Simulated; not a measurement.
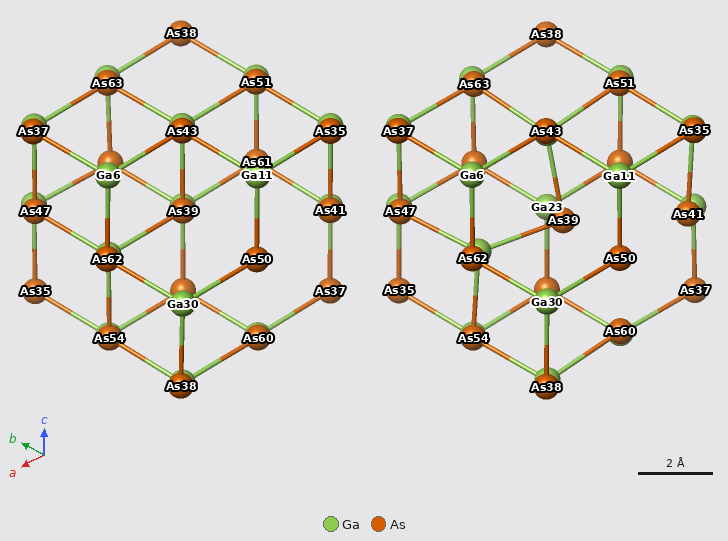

Two geometries of a defect cell of composition Ga31As32 (cell charge +1), drawn at one scale. One is the start of a relaxation, the other its converged end. Style: ball-and-stick. Shown: the atoms within 5.8 Å of the atom that moves most (axes of the cell of the calculation (origin shifted)), from a free direction.

Theory: DFT, PBEsol, PAW, plane waves. (plane-wave cutoff 420 eV; k-point mesh 1 × 1 × 1; mesh shifted by (0.25, 0.25, 0.25); collinear spin; atoms relaxed in a fixed cell; force threshold 0.03 eV/Å; at most 80 steps)

Which of the two is the end point?

The right one is the relaxed one. Over 4 geometry steps the energy falls by 1.031 eV per cell of the calculation. Largest force component: 0.7 eV/Å at the start, 0.013 eV/Å at the end. The atom that moves furthest is an As atom (0.54 Å along [−1 −1 −1]). By element the largest moves are As 0.54 Å, Ga 0.21 Å. The cell doesn't change. Near-neighbour distances that change, for instance: As–Ga 2.392 → 2.474 Å, As–Ga 2.413 → 2.487 Å, As–Ga 2.505 → 2.442 Å, As–Ga 2.413 → 2.463 Å. Among the angles between lasting bonds that change: As–Ga–As 108.5° → 124.9°, As–Ga–As 109.9° → 124.9°, Ga–As–Ga 109.7° → 95.7°. The program noted that the starting moments weren't kept.

Limits of the set-up: the cell is charged, on a uniform background, and energies carry no finite-size correction.

The PBEsol relaxation behind this (63 atoms in its input) took 12 s (wall time) on one NVIDIA H100 GPU, with 11 threads of AMD EPYC 7R13. The command was `dft run in.yaml --threads 11 --pin off --max-ram 161500MiB --runs-dir r --events-out ev --progress --plain --backend cuda --devices 0, --max-vram 75GiB`. The host was shared, and the program was a development build.
